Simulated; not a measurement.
A series of calculations on C₃H₈BFSi

## 1. Relaxation

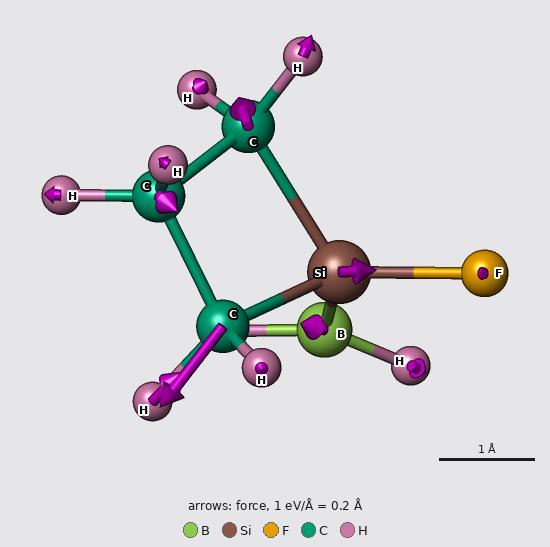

Starting geometry of C3H8BFSi with the computed forces as purple arrows. A ball-and-stick model, seen from a free direction.

The run was meant to prepare an end point of a later path (torsion) calculation, from a guessed geometry; whether the relaxed structure still is that end point isn't judged here.

Method: RKS LDA/STO-3G.

The input:
```yaml
crystal:
  periodic: [false, false, false]
  atoms:
    - { symbol: B, position_ang: [-0.366, -2.0681, 1.1783] }
    - { symbol: Si, position_ang: [0.5609, -0.4261, 0.671] }
    - { symbol: F, position_ang: [2.0026, -0.1533, 1.4377] }
    - { symbol: C, position_ang: [-0.399, 1.1149, 0.4993] }
    - { symbol: C, position_ang: [-0.2679, 1.1601, -1.0313] }
    - { symbol: C, position_ang: [0.6171, -0.0578, -1.1497] }
    - { symbol: H, position_ang: [0.0524, -2.7547, 1.9844] }
    - { symbol: H, position_ang: [-1.4119, -2.244, 0.6454] }
    - { symbol: H, position_ang: [-1.5294, 0.9399, 0.8219] }
    - { symbol: H, position_ang: [-0.0194, 1.9748, 1.0498] }
    - { symbol: H, position_ang: [0.2574, 2.0922, -1.2971] }
    - { symbol: H, position_ang: [-1.2105, 1.0553, -1.545] }
    - { symbol: H, position_ang: [1.5938, 0.2023, -1.5101] }
    - { symbol: H, position_ang: [0.1069, -0.8649, -1.7259] }
basis:
  gaussian: { orbitals: STO-3G }
hamiltonian:
  xc: lda
relax:
  f_tol: 0.015
  max_steps: 40
```

Command:
```bash
dft run input.yaml --threads 1 --pin off --max-ram 2048MiB --backend cpu --events-out ev --progress --plain --runs-dir out
```

Q: What follows when this structure is relaxed?

A: It isn't relaxed: the largest force vector, on C4, is 5.51 eV/Å. The final displacements have little in common with the starting forces (cosine between the two patterns 0.11). The atom that moves furthest after the best rigid fit is H11 (0.62 Å). By element the largest moves are H 0.62 Å, F 0.23 Å, C 0.22 Å, B 0.17 Å, Si 0.07 Å. Some distances before and after: C4–H9 1.188 → 1.099 Å, Si2–C4 1.824 → 1.897 Å, C5–C6 1.510 → 1.563 Å, Si2–C6 1.858 → 1.897 Å. Among the angles between lasting bonds that change: Si2–C6–H14 110.4° → 119.7°, Si2–C4–H9 110.5° → 119.7°, C4–C5–H11 107.8° → 114.5°. Among other motions, torsion angles change about C5–C6 by about 25°, C4–C5 by about 25°. Over 15 accepted moves (18 points after the start) the energy falls by 60.8 kJ/mol. Largest force component: 5.1 eV/Å at the start, 0.0063 eV/Å at the end. The line search rejected the trial steps at points 4, 9, 13 of the run, counted from 0.

Limits of the set-up: STO-3G is a minimal basis, so the numbers are rough.

## 2. Relaxation

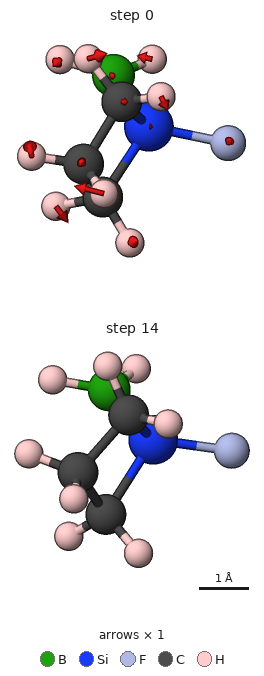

The structure of C$_{3}$H$_{8}$BFSi before (top) and after (bottom) a relaxation, at one scale. The red arrows give the displacements, at their true length.

Style: ball-and-stick. Shown from a free direction.

The run was meant to prepare an end point of a later path (torsion) calculation, from a guessed geometry; whether the relaxed structure still is that end point isn't judged here.

Method: RKS LDA/STO-3G. Settings: no spin polarisation; force threshold 0.015 eV/Å; at most 40 steps.

What changed between the two?

An H atom moves most after the best rigid fit: 0.64 Å. Largest moves by element: H 0.64 Å, C 0.23 Å, F 0.21 Å, B 0.13 Å, Si 0.09 Å. Some distances before and after: C–H 1.188 → 1.099 Å, C–Si 1.824 → 1.897 Å, C–C 1.510 → 1.563 Å, C–Si 1.858 → 1.897 Å. Bond angles that change, for instance: Si–C–H 110.4° → 119.7°, Si–C–H 110.5° → 119.7°, Si–B–H 115.2° → 123.3°. Among other motions, torsion angles change about C–C by about 25°, C–C by about 25°. Over 14 geometry steps the energy falls by 14.8 kcal/mol. Largest force component: 4.7 eV/Å at the start, 0.011 eV/Å at the end. The run took 44 s on 1 thread of Arm Neoverse V1, on a shared host, peak memory 0.15 GiB.

Limits of the set-up: STO-3G is a minimal basis, so the numbers are rough.

## 3. Path

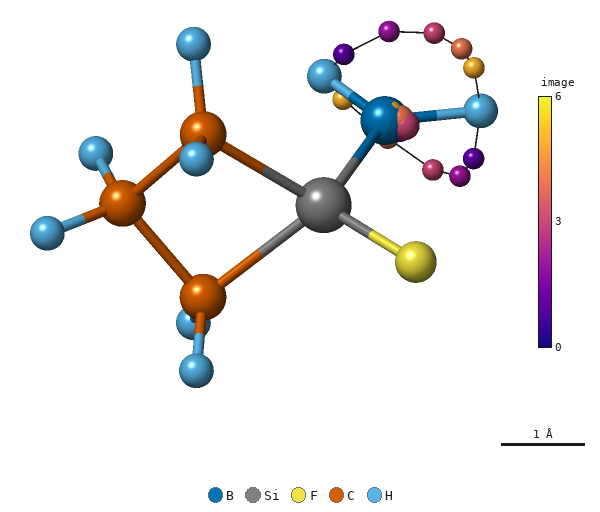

A search for the minimum-energy path of C₃H₈BFSi by the nudged elastic band. Images are numbered from 0 (start) to 6 (end). The start is drawn whole; smaller spheres mark the moving atoms (B, H) in the later images, joined by lines and coloured by the number of the image. Style: ball-and-stick. Shown at a tilt.

Level of theory: RKS LDA/STO-3G. Settings: 5 movable images; climbing image; force threshold 0.05 eV/Å; iteration limit 60; starting path by image-dependent pair potential.

Q: Describe the path and its energy.

A: The motion is a rotation about the B–Si bond by about 180°. No bond forms or breaks between the ends. Among the angles between lasting bonds that change up to the highest image: B–Si–F 114.8° → 104.8°, B–Si–C 113.6° → 120.0°. The two ends have the same energy, and the highest point, image 3, lies 0.105 eV above the start. The band converged in 7 iterations, with a climbing image at the top. At the top, the vibrational analysis gives one imaginary mode (144i cm⁻¹), as a transition state must have.

Limits of the set-up: STO-3G is a minimal basis, so the numbers are rough.
